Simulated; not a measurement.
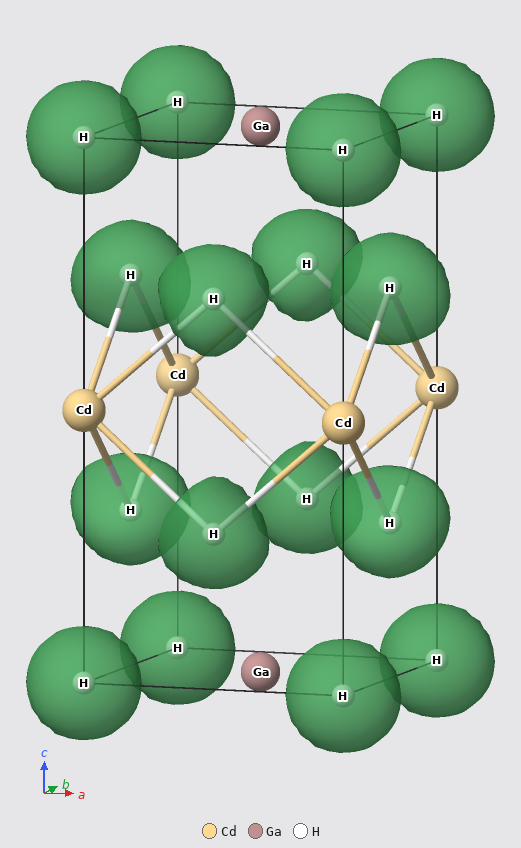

*CdGaH5. Isosurface of the electron localisation function at 0.8 (green), seen slightly off an axis. Core shells and regions of very low density are left out. Sticks mark near contacts.*

Space group P4/mmm; a cell that goes back to a database of computed crystals (as listed there, or changed since), not necessarily the ambient phase; started from the SiSnPd5-123 prototype, which need not be the ambient phase.

The calculation used an electronic-structure code, DFT, r2SCAN+rVV10, plane waves, PAW.

Core electrons are frozen (PAW), and the valence fields are smoothed inside the atomic spheres.

### Where are the electrons localised?

The ELF exceeds this value in five regions around hydrogen nuclei, counted in one cell of 7 atoms. Regions shared between cells count once. Profiles from the grid: Cd–H (2.03 Å): the ELF climbs to about 1 towards the hydrogen. Ga–H (2.18 Å): the ELF climbs to about 1 towards the hydrogen.

Run time: the r2SCAN+rVV10 single point behind this (7 atoms in its input) took 6.1 s of wall time on 4 threads of Arm Neoverse V2, with a peak memory of 0.61 GiB. The host was shared with other jobs. The program was a development build.
